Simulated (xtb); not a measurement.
# Geometry relaxation, with input and output: CH₆BNOSi (part 1 of 2)

- system: CH₆BNOSi, SMILES O[SiH]1CBN1
- method: GFN2-xTB (xtb 6.7.1 later snapshot)

The geometry comes from this level: GFN2-xTB.

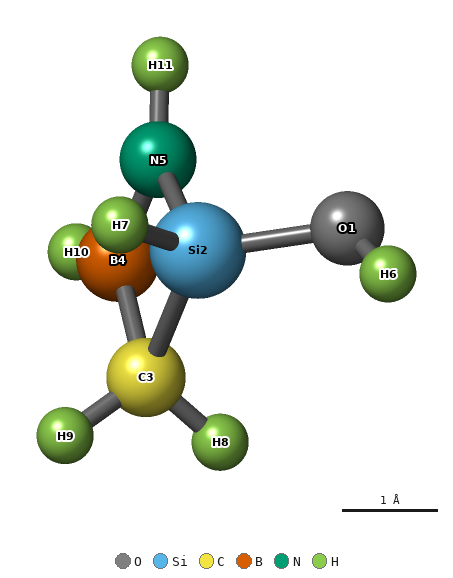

The starting structure (ball-and-stick view, seen at a tilt; atoms are numbered from 1 in the order of the input).

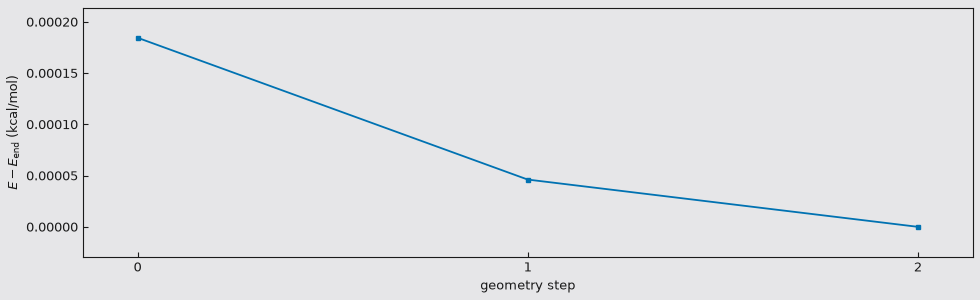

Progress of the relaxation, step by step (steps are counted from 0). The atoms keep their places after the best rigid fit (all moves are under 0.005 Å). Over 2 geometry steps the energy falls by next to nothing (0.0 kcal/mol).

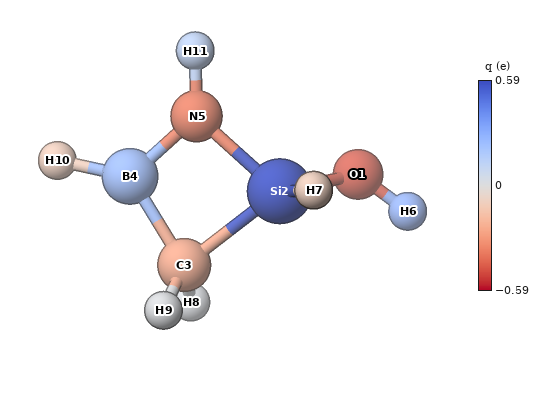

Mulliken charges, as the colour of each atom (ball-and-stick view, seen at an oblique angle; atoms are numbered from 1 in the order of the input). By element: O −0.47, Si +0.56, C −0.25, B +0.25, N −0.37 and H −0.11 to +0.30 e.

The input that produced these results follows, with the program's output.

### Input file (geom.xyz)
```
11

O     -2.10689000     0.46868000     0.32089000
Si    -0.49337000     0.61038000     0.48556000
C      0.67897000     0.32587000    -0.99195000
B      1.04753000    -1.04902000    -0.25309000
N      0.18414000    -0.96232000     0.85111000
H     -2.64535000     1.21204000     0.06699000
H     -0.17672000     1.64517000     1.46902000
H      0.19569000     0.22223000    -1.96045000
H      1.48584000     1.04202000    -1.11936000
H      1.79571000    -1.91522000    -0.48573000
H      0.03445000    -1.59983000     1.61700000
```

### File .CHRG
```
0
```

### File .UHF
```
0
```

Launch command:
```bash
xtb geom.xyz --gfn 2 --opt vtight > xtb.out
```

### The program's output
```
* xtb version 6.7.1
   ID    Z sym.   atoms
    1    8 O      1
    2   14 Si     2
    3    6 C      3
    4    5 B      4
    5    7 N      5
    6    1 H      6-11

           -------------------------------------------------
          |                Calculation Setup                |
           -------------------------------------------------

          program call               : xtb geom.xyz --gfn 2 --opt vtight
          coordinate file            : geom.xyz
          omp threads                :                     1

           -------------------------------------------------
          |                 G F N 2 - x T B                 |
           -------------------------------------------------

      * Hamiltonian:
        H0-scaling (s, p, d)           1.850000    2.230000    2.230000
        zeta-weighting                 0.500000
      * Dispersion:
        s8                             2.700000
        a1                             0.520000
        a2                             5.000000
        s9                             5.000000
      * Repulsion:
        kExp                           1.500000    1.000000
        rExp                           1.000000
      * Coulomb:
        alpha                          2.000000
        third order                    shell-resolved
        anisotropic                    true
        a3                             3.000000
        a5                             4.000000
        cn-shift                       1.200000
        cn-exp                         4.000000
        max-rad                        5.000000

          ...................................................
          :                      SETUP                      :
          :.................................................:
          :  # basis functions                  32          :
          :  # atomic orbitals                  31          :
          :  # shells                           17          :
          :  # electrons                        28          :
          :  max. iterations                   250          :
          :  Hamiltonian                  GFN2-xTB          :
          :  restarted?                      false          :
          :  GBSA solvation                  false          :
          :  PC potential                    false          :
          :  electronic temp.          300.0000000     K    :
          :  accuracy                    1.0000000          :
          :  -> integral cutoff          0.2500000E+02      :
          :  -> integral neglect         0.1000000E-07      :
          :  -> SCF convergence          0.1000000E-05 Eh   :
          :  -> wf. convergence          0.1000000E-03 e    :
          :  Broyden damping             0.4000000          :
          :  net charge                          0          :
          :  unpaired electrons                  0          :
          ...................................................

 iter      E             dE          RMSdq      gap      omega  full diag
   1    -15.1847719 -0.151848E+02  0.782E+00    6.27       0.0  T
   2    -15.3337837 -0.149012E+00  0.523E+00    4.06       1.0  T
   3    -15.3500210 -0.162374E-01  0.295E+00    5.31       1.0  T
   4    -15.3559515 -0.593050E-02  0.175E+00    4.67       1.0  T
   5    -15.3718518 -0.159003E-01  0.727E-01    5.07       1.0  T
   6    -15.3716747  0.177109E-03  0.430E-01    5.14       1.0  T
   7    -15.3725305 -0.855800E-03  0.120E-01    5.11       1.0  T
   8    -15.3725385 -0.795207E-05  0.917E-02    5.10       1.0  T
   9    -15.3725544 -0.159011E-04  0.268E-02    5.12       1.1  T
  10    -15.3725580 -0.356810E-05  0.117E-02    5.11       2.6  T
  11    -15.3725585 -0.572306E-06  0.325E-03    5.12       9.3  T
  12    -15.3725585 -0.366622E-08  0.966E-04    5.12      31.2  T
  13    -15.3725585  0.533415E-09  0.630E-04    5.12      47.8  T

   *** convergence criteria satisfied after 13 iterations ***

         #    Occupation            Energy/Eh            Energy/eV
      -------------------------------------------------------------
         1        2.0000           -0.7653799             -20.8270
       ...           ...                  ...                  ...
         8        2.0000           -0.4747123             -12.9176
         9        2.0000           -0.4504884             -12.2584
        10        2.0000           -0.4391341             -11.9494
        11        2.0000           -0.4148469             -11.2886
        12        2.0000           -0.3926532             -10.6846
        13        2.0000           -0.3843137             -10.4577
        14        2.0000           -0.3687008             -10.0329 (HOMO)
        15                         -0.1806547              -4.9159 (LUMO)
        16                         -0.1715924              -4.6693
        17                         -0.1157477              -3.1497
        18                         -0.0788193              -2.1448
        19                         -0.0286315              -0.7791
       ...                                ...                  ...
        31                          0.8254195              22.4608
      -------------------------------------------------------------
                  HL-Gap            0.1880461 Eh            5.1170 eV
             Fermi-level           -0.2746777 Eh           -7.4744 eV

 SCC (total)                   0 d,  0 h,  0 min,  0.005 sec
 SCC setup                      ...        0 min,  0.000 sec (  1.216%)
 Dispersion                     ...        0 min,  0.000 sec (  0.881%)
 classical contributions        ...        0 min,  0.000 sec (  0.164%)
 integral evaluation            ...        0 min,  0.001 sec ( 12.484%)
 iterations                     ...        0 min,  0.003 sec ( 59.473%)
 molecular gradient             ...        0 min,  0.001 sec ( 24.280%)
 printout                       ...        0 min,  0.000 sec (  1.230%)

         :::::::::::::::::::::::::::::::::::::::::::::::::::::
         ::                     SUMMARY                     ::
         :::::::::::::::::::::::::::::::::::::::::::::::::::::
         :: total energy             -15.212385058218 Eh    ::
         :: gradient norm              0.000345929688 Eh/a0 ::
         :: HOMO-LUMO gap              5.116995216061 eV    ::
         ::.................................................::
         :: SCC energy               -15.372552055173 Eh    ::
         :: -> isotropic ES            0.070750894058 Eh    ::
         :: -> anisotropic ES          0.006375465569 Eh    ::
         :: -> anisotropic XC          0.002260872127 Eh    ::
         :: -> dispersion             -0.006217069692 Eh    ::
         :: repulsion energy           0.160166996955 Eh    ::
         :: add. restraining           0.000000000000 Eh    ::
         :: total charge              -0.000000000000 e     ::
         :::::::::::::::::::::::::::::::::::::::::::::::::::::

      -----------------------------------------------------------
     |                   =====================                   |
     |                        A N C O P T                        |
     |                   =====================                   |
     |               Approximate Normal Coordinate               |
     |                Rational Function Optimizer                |
      -----------------------------------------------------------

          ...................................................
          :                      SETUP                      :
          :.................................................:
          :   optimization level         verytight          :
          :   max. optcycles                   220          :
          :   ANC micro-cycles                  20          :
          :   degrees of freedom                27          :
          :.................................................:
          :   RF solver                   davidson          :
          :   write xtbopt.log                true          :
          :   linear?                        false          :
          :   energy convergence         0.1000000E-06 Eh   :
          :   grad. convergence          0.2000000E-03 Eh/α :
          :   maximum RF displ.          1.0000000          :
          :   Hlow (freq-cutoff)         0.1000000E-01      :
          :   Hmax (freq-cutoff)         5.0000000          :
          :   S6 in model hess.         20.0000000          :
          ...................................................

generating ANC from exact Hessian ...
Using Lindh-Hessian (1995)
 Shifting diagonal of input Hessian by    3.8049721269295999E-003
 Lowest  eigenvalues of input Hessian
    0.000000    0.000000    0.000000    0.000000    0.000000    0.000000
    0.010000    0.017242    0.023170    0.028294    0.032874    0.035864
    0.045927    0.062189    0.077356    0.082657    0.099694    0.102773
 Highest eigenvalues
    1.064716    1.142245    1.211972    1.417360    1.681396    1.851794

........................................................................
.............................. CYCLE    1 ..............................
........................................................................

 iter      E             dE          RMSdq      gap      omega  full diag
   1    -15.3725585 -0.153726E+02  0.137E-04    5.12       0.0  T
   2    -15.3725585 -0.380034E-10  0.662E-05    5.12     455.3  T
   3    -15.3725585 -0.400338E-10  0.528E-05    5.12     571.2  T
     SCC iter.                  ...        0 min,  0.001 sec
     gradient                   ...        0 min,  0.001 sec
 * total energy  :   -15.2123851 Eh     change       -0.3923555E-08 Eh
   gradient norm :     0.0003471 Eh/α   predicted     0.0000000E+00 (-100.00%)
   displ. norm   :     0.0028603 α      lambda       -0.3101607E-06
   maximum displ.:     0.0017413 α      in ANC's #4, #2, #5, ...

........................................................................
.............................. CYCLE    2 ..............................
........................................................................

 iter      E             dE          RMSdq      gap      omega  full diag
   1    -15.3725391 -0.153725E+02  0.665E-03    5.12       0.0  T
   2    -15.3725391 -0.176004E-08  0.423E-03    5.12       7.1  T
   3    -15.3725391  0.142765E-08  0.891E-04    5.12      33.8  T
   4    -15.3725391 -0.210749E-08  0.469E-04    5.12      64.3  T
     SCC iter.                  ...        0 min,  0.001 sec
     gradient                   ...        0 min,  0.001 sec
 * total energy  :   -15.2123853 Eh     change       -0.2426514E-06 Eh
   gradient norm :     0.0001029 Eh/α   predicted    -0.1547627E-06 ( -36.22%)
   displ. norm   :     0.0017892 α      lambda       -0.6148809E-07
   maximum displ.:     0.0012138 α      in ANC's #4, #10, #1, ...

........................................................................
.............................. CYCLE    3 ..............................
........................................................................

 iter      E             dE          RMSdq      gap      omega  full diag
   1    -15.3725519 -0.153726E+02  0.303E-03    5.12       0.0  T
   2    -15.3725519 -0.603595E-09  0.201E-03    5.12      15.0  T
   3    -15.3725519  0.450771E-08  0.864E-04    5.12      34.9  T
   4    -15.3725519 -0.509632E-08  0.264E-04    5.12     114.2  T
     SCC iter.                  ...        0 min,  0.001 sec
     gradient                   ...        0 min,  0.001 sec
 * total energy  :   -15.2123854 Eh     change       -0.5497443E-07 Eh
   gradient norm :     0.0000633 Eh/α   predicted    -0.2878770E-07 ( -47.63%)
   displ. norm   :     0.0020362 α      lambda       -0.3139979E-07
   maximum displ.:     0.0015383 α      in ANC's #1, #4, #11, ...

   *** GEOMETRY OPTIMIZATION CONVERGED AFTER 3 ITERATIONS ***

------------------------------------------------------------------------
 total energy gain   :        -0.0000003 Eh       -0.0002 kcal/mol
 total RMSD          :         0.0012616 a0        0.0007 Å
 total power (kW/mol):        -0.0002639 (step)   -0.0703 (real)
------------------------------------------------------------------------

 ANCopt (total)                0 d,  0 h,  0 min,  0.011 sec
 optimizer setup                ...        0 min,  0.000 sec (  0.624%)
 model hessian                  ...        0 min,  0.001 sec (  6.470%)
 ANC generation                 ...        0 min,  0.000 sec (  1.547%)
 coordinate transformation      ...        0 min,  0.000 sec (  0.174%)
 single point calculation       ...        0 min,  0.009 sec ( 81.430%)
 optimization log               ...        0 min,  0.000 sec (  1.599%)
 hessian update                 ...        0 min,  0.000 sec (  0.171%)
 rational function              ...        0 min,  0.000 sec (  2.086%)

================
 final structure:
================
11
 xtb: 6.7.1
O           -2.10709119518550        0.46892328685232        0.32149883761218
Si          -0.49356109958576        0.61011514658781        0.48564072826991
C            0.67876549373267        0.32564015345980       -0.99232880260397
B            1.04729343808897       -1.04913149857110       -0.25346427585081
N            0.18403843481753       -0.96256780286249        0.85094808946012
H           -2.64555310209014        1.21202632470132        0.06682063543520
H           -0.17673276614044        1.64519526102213        1.46833999419104
H            0.19574641379171        0.22311532721003       -1.96102782979767
H            1.48625907864572        1.04139236094014       -1.11848367536470
H            1.79578099804462       -1.91489986095029       -0.48540791819188
H            0.03505430588061       -1.59980869838967        1.61745421684059

 Bond Distances (Angstroems)
```

Cost: the xtb run behind this (11 atoms in its input) needed 0.04 s of wall time on one thread of Arm Neoverse V1. The host was shared with other jobs, which can slow a run.
